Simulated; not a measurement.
# The potential across 1T-MnCl₂ under 1T-ZrS₂

1T-MnCl₂ under 1T-ZrS₂ between vacuum on both sides (PBE-D3(BJ), 18 × 18 k-points in the plane). The curve is the electrostatic potential energy of an electron, averaged over planes parallel to the surface; zero is the valence edge.

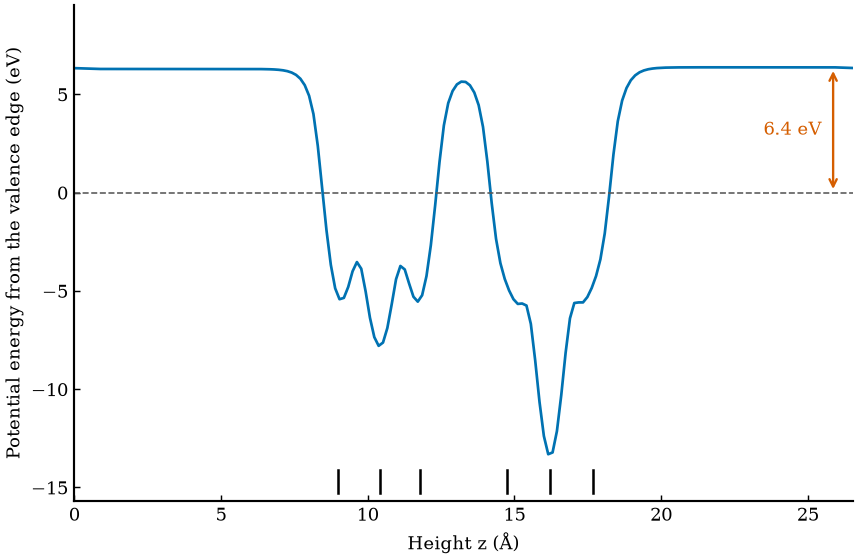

Away from the layers the potential is flat, and its height above the valence edge is the ionisation energy: 6.4 eV on the upper face and 6.3 eV on the lower one. The ticks at the foot mark the six atomic layers, 8.7 Å from the first to the last. Near the atoms the curve depends on how their cores are smoothed; only its flat parts count here. PBE puts the valence edge too high as a rule, so measured ionisation energies tend to be larger. Both sheets share one cell in the plane, so at least one of them is strained.

Values given without a source come from calculations.

Measured cost: 57 s on 4 threads of Arm Neoverse V2, shared host (SCF, bands and DOS, PBE-D3(BJ), spin-polarised, ZrMnS2Cl2, 6 atoms, k-mesh 18×18×1, cutoff 420 eV).
